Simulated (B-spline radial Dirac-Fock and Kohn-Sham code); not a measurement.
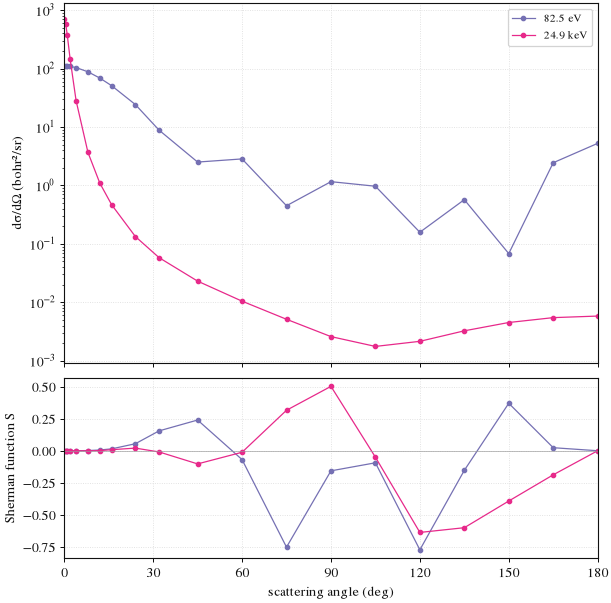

Differential cross section for elastic electron scattering and the Sherman function against angle at 82.5 eV and 24.9 keV, computed at the marked angles. The figure is for neutral Mc. Method: Dirac partial waves in the static Dirac–Fock field with Furness–McCarthy exchange, no polarisation or absorption (computed with a B-spline radial code).

By what factor does the cross section at 82.5 eV drop from 0° to 180°?

From 110 to 5.3 bohr²/sr, a factor of 21. The model is rough under about 200 eV.
